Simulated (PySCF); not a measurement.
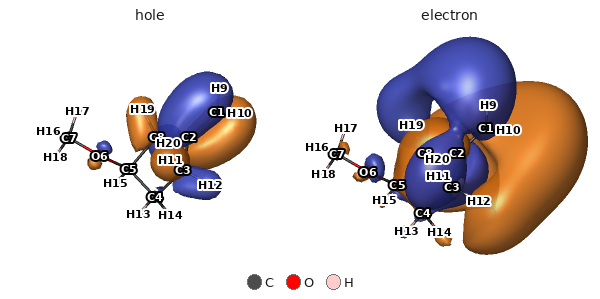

*C₇H₁₂O, SMILES `C=C1CCC(OC)C1`. Leading natural transition orbital pair of S₁ (TDA singlet states); the surfaces enclose about 78 % of each orbital's density.*

Computed with PySCF, ωB97X/6-31+G*, geometry: GFN2-xTB. No frequency check shows the geometry to be a minimum.

The calculation's input:

```python
import numpy as np
from pyscf import gto, scf, dft, tdscf
from pyscf.scf import atom_ks, atom_hf
from scipy.linalg import block_diag

def solve(mol, dm0=None, hcore=None):
    mf = (dft.UKS if mol.spin else dft.RKS)(mol, xc='wb97x')
    mf.grids.level = 3
    mf = mf.density_fit(auxbasis='def2-universal-jkfit')
    mf.conv_tol, mf.max_cycle = 1e-8, 80
    if hcore is not None:
        mf.get_hcore = lambda *args: hcore
    mf.kernel(dm0)
    if not mf.converged:
        mf = mf.newton().run(mf.mo_coeff, mf.mo_occ, max_cycle=30)
    assert mf.converged, 'SCF not converged'
    return mf

mol = gto.M(atom='''
C      2.56883     1.06562     0.27370
C      1.48438     0.34766     0.04464
C      1.25046    -1.06440     0.50488
C      0.09578    -1.56168    -0.36267
C     -0.75813    -0.31064    -0.59122
O     -1.60425    -0.15227     0.53318
C     -2.66601     0.74117     0.34147
C      0.27797     0.81888    -0.72594
H      2.66476     2.07960    -0.07617
H      3.40496     0.66828     0.82328
H      0.94048    -1.05017     1.55210
H      2.14342    -1.68260     0.41981
H     -0.48595    -2.34498     0.11848
H      0.46622    -1.92645    -1.32134
H     -1.38128    -0.39905    -1.49522
H     -3.25616     0.71850     1.25580
H     -2.32110     1.76699     0.16387
H     -3.29467     0.43418    -0.50541
H     -0.10111     1.76266    -0.33325
H      0.53478     0.97156    -1.77652
''', basis='6-31+g*', charge=0, spin=0, verbose=4)
mf = solve(mol)
td = mf.TDA()
td.nstates, td.singlet, td.conv_tol = 4, True, 1e-5
td.kernel()
td.analyze()
x, y = np.array([p[0] for p in td.xy]), np.array([p[1] + 0 * p[0] for p in td.xy])
f, mu = td.oscillator_strength(), td.transition_dipole()
nto = [td.get_nto(state=i + 1, verbose=4) for i in range(len(td.e))]
# spherically averaged free atoms, for the promolecule
atm = atom_ks.get_atm_nrks(mol, xc='wb97x')
pro = block_diag(*[(atm[a[0]][2] * atm[a[0]][3]) @ atm[a[0]][2].T for a in mol._atom])
np.savez('result.npz', e=td.e, f=f, ok=td.converged, w=[n[0] for n in nto], nto=[n[1] for n in nto], x=x, y=y, c=mf.mo_coeff, occ=mf.mo_occ, eps=mf.mo_energy, pro=pro, mu=mu)
```

Run with:

```sh
OMP_NUM_THREADS=1 python input.py
```

The run took 24 min on 1 thread of AMD EPYC (Zen 3), on a shared host, peak memory 1 GiB.

**Where does the state lie, and where do hole and electron sit?**

6.94 eV (179 nm), f = 0.306 (bright); the leading pair carries 97 %; hole on C1 (40 %), C2 (28 %) and C3 and C8 (6 % each), electron on C1 (28 %), C2 (22 %) and C8 (8 %); their centroids lie 0.5 Å apart. In canonical orbitals it is mainly HOMO → LUMO (53 %). The HOMO–LUMO gap is 11.28 eV.
